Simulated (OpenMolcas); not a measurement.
# One shape, several levels: triplet Ge2H6

We compute a comparison of 5 runs (UHF/3-21G, UM06-2X/6-31G*, UM06-L/6-31G*, UPBE/6-31G*, UPBE0/6-31G*) of triplet Ge2H6. 

The results are computed with OpenMolcas 26.06.

1 further run of the same task is left out (set aside as unsound or not needed).

## (1) The molecule

Ge2H6 has 8 atoms, charge 0, and is taken as a triplet. As SMILES of the parent species, `[GeH3][GeH3]`. The coordinates come from a PBE0-D4/def2-TZVP relaxation. That shape belongs to the parent species and isn't relaxed for this state.

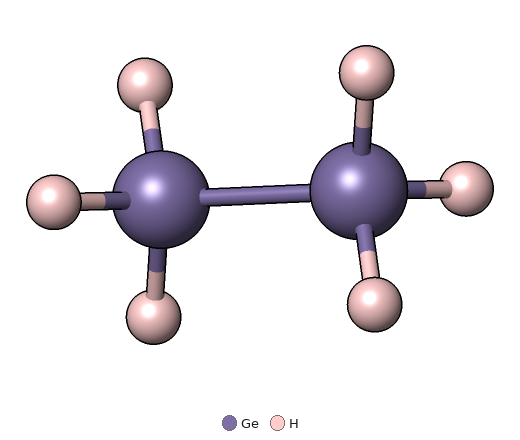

Viewed from a chosen angle; germanium purple, hydrogen pink.

## (2) The energy at UHF/3-21G (run 1)

struct.xyz

```xyz
8

Ge    -0.569150     0.281910    -1.029950
Ge     0.569150    -0.281910     1.029950
H     -0.360530    -0.825230    -2.075830
H     -2.077470     0.442320    -0.780090
H     -0.023210     1.601970    -1.597890
H      0.367430     0.829100     2.073090
H      2.076310    -0.450460     0.778490
H      0.017470    -1.597700     1.602230
```

job.inp

```
* Ge2H6 Hartree-Fock
>>> EXPORT MOLCAS_PRINT=2
&GATEWAY
BasLib=$CurrDir
Coord=struct.xyz
Basis=3-21G
Group=NoSym
&SEWARD
&SCF
UHF
Spin=3
Thresholds=1e-10 1e-07 1e-07 1e-05
PrOrbitals=1 2
```

The basis set 3-21G is read from a file made from the Basis Set Exchange's data (not shown).

The run is started by

```console
$ export MOLCAS_MEM=1860
$ pymolcas job.inp > job.log
```

Standard output:

```text
--- Start Module: gateway ---
[...]
--- Stop Module: gateway /rc=_RC_ALL_IS_WELL_ ---
--- Start Module: seward ---
[...]
      Basis functions           56
--- Stop Module: seward /rc=_RC_ALL_IS_WELL_ ---
[...]
--- Start Module: scf ---
[...]
       Convergence after  24 Iterations
[...]
::    Total SCF energy                              -4133.8520212598
[...]
      Total spin, S                                     1.0027004655
[...]
      Total electronic charge=   70.000000
      Total            charge=   -0.000000
[...]
      Dipole Moment (debye):
      Origin of the operator (angstrom)=   -0.0000   -0.0000    0.0000
                   X=  1.1674E-05               Y= -1.1559E-05               Z= -8.7279E-06           Total=  1.8603E-05
      Quadrupole Moment (debye*angstrom):
[...]
--- Stop Module: scf /rc=_RC_ALL_IS_WELL_ ---
[...]
```

It took 9.3 s on 1 thread of AMD EPYC (Zen 3), shared host; peak memory 0.39 GiB.

## (3) The energy at UM06-2X/6-31G(d) (spherical functions) (run 2)

test.inp

```
* Ge2H6 Kohn-Sham DFT

&gateway
  baslib=$CurrDir
  coord
  8
  bohr
  Ge    -1.07553762     0.53273269    -1.94632342
  Ge     1.07553762    -0.53273269     1.94632342
  H     -0.68130296    -1.55945869    -3.92275018
  H     -3.92584933     0.83586366    -1.47415645
  H     -0.04386054     3.02728456    -3.01957448
  H      0.69434207     1.56677193     3.91757233
  H      3.92365725    -0.85124603     1.47113289
  H      0.03301352    -3.01921543     3.02777589
  basis=6-31Gs
  group=NoSym

&seward
  gridinput
  Grid=UltraFine
  End of Grid

&scf
  uhf
  spin=3
  ksdft=M062X
  thresholds=1e-10 1e-07 1e-07 1e-05
  prorbitals=1 2
```

The basis set 6-31G* is read from a file made from the Basis Set Exchange's data (not shown).

The run is started by

```console
$ export MOLCAS_MEM=1860
$ pymolcas test.inp > test.log
```

Standard output:

```text
--- Start Module: gateway ---
[...]
--- Stop Module: gateway /rc=_RC_ALL_IS_WELL_ ---
--- Start Module: seward ---
[...]
      Basis functions           76
--- Stop Module: seward /rc=_RC_ALL_IS_WELL_ ---
[...]
--- Start Module: scf ---
[...]
       Convergence after  19 Iterations
[...]
::    Total KS-DFT energy                           -4156.7526996392
[...]
      Total spin, S                                     1.0033217971
[...]
      Total electronic charge=   70.000000
      Total            charge=   -0.000000
[...]
      Dipole Moment (debye):
      Origin of the operator (angstrom)=    0.0000    0.0000   -0.0000
                   X=  1.4367E-05               Y= -1.4665E-05               Z= -1.0078E-05           Total=  2.2870E-05
      Quadrupole Moment (debye*angstrom):
[...]
--- Stop Module: scf /rc=_RC_ALL_IS_WELL_ ---
[...]
```

It took 1.7 min on 1 thread of AMD EPYC (Zen 3), shared host; peak memory 0.43 GiB.

Runs 3 to 4 aren't shown in full; the table further down has their settings and results.

## (4) The energy at UPBE0/6-31G(d) (spherical functions) (run 5)

coord.xyz

```xyz
8

Ge    -0.569150     0.281910    -1.029950
Ge     0.569150    -0.281910     1.029950
H     -0.360530    -0.825230    -2.075830
H     -2.077470     0.442320    -0.780090
H     -0.023210     1.601970    -1.597890
H      0.367430     0.829100     2.073090
H      2.076310    -0.450460     0.778490
H      0.017470    -1.597700     1.602230
```

calc.inp

```
&GATEWAY
  BASLIB = $CurrDir
  COORD = coord.xyz
  BASIS = 6-31Gs
  GROUP = NoSym

&SEWARD
  GRIDINPUT
  Grid=UltraFine
  End of Grid

&SCF
  UHF
  SPIN = 3
  KSDFT = PBE0
  THRESHOLDS = 1e-10 1e-07 1e-07 1e-05
  PRORBITALS = 1 2
```

The basis set 6-31G* is read from a file made from the Basis Set Exchange's data (not shown).

The run is started by

```console
$ export MOLCAS_MEM=1860
$ pymolcas calc.inp > calc.log
```

Standard output:

```text
--- Start Module: gateway ---
[...]
--- Stop Module: gateway /rc=_RC_ALL_IS_WELL_ ---
--- Start Module: seward ---
[...]
      Basis functions           76
--- Stop Module: seward /rc=_RC_ALL_IS_WELL_ ---
[...]
--- Start Module: scf ---
[...]
       Convergence after  17 Iterations
[...]
::    Total KS-DFT energy                           -4156.2575773005
[...]
      Total spin, S                                     1.0010030930
[...]
      Total electronic charge=   70.000000
      Total            charge=   -0.000000
[...]
      Dipole Moment (debye):
      Origin of the operator (angstrom)=   -0.0000   -0.0000    0.0000
                   X=  7.9204E-06               Y= -7.0264E-06               Z= -6.0905E-06           Total=  1.2215E-05
      Quadrupole Moment (debye*angstrom):
[...]
--- Stop Module: scf /rc=_RC_ALL_IS_WELL_ ---
[...]
```

Wall time 64 s (1 thread of AMD EPYC (Zen 3), shared host); peak memory 0.43 GiB.

## (5) The series

```tsv
run	level	integration grid	energy (Eh)	dipole moment (D)	HOMO energy (eV)	⟨S²⟩	wall time
1	UHF/3-21G	–	-4133.852021	0.00	-3.26	2.008	9.3 s
2	UM06-2X/6-31G* (spherical functions)	UltraFine	-4156.752700	0.00	-2.92	2.010	1.7 min
3	UM06-L/6-31G* (spherical functions)	UltraFine	-4156.664531	0.00	-1.12	2.004	84 s
4	UPBE/6-31G* (spherical functions)	UltraFine	-4156.150393	0.00	-1.43	2.002	54 s
5	UPBE0/6-31G* (spherical functions)	UltraFine	-4156.257577	0.00	-2.02	2.003	64 s
```

## (6) Outcome

| quantity | value |
| --- | --- |
| run 5: total energy | -4156.25758 Eh |
| run 5: dipole moment | 0.00 D |
| run 5: HOMO energy (highest over α and β) | -2.02 eV |
| run 5: ⟨S²⟩ | 2.003 |

Totals of different functionals can't be ranked against each other. All runs together took 5.2 min, the longest 1.7 min.
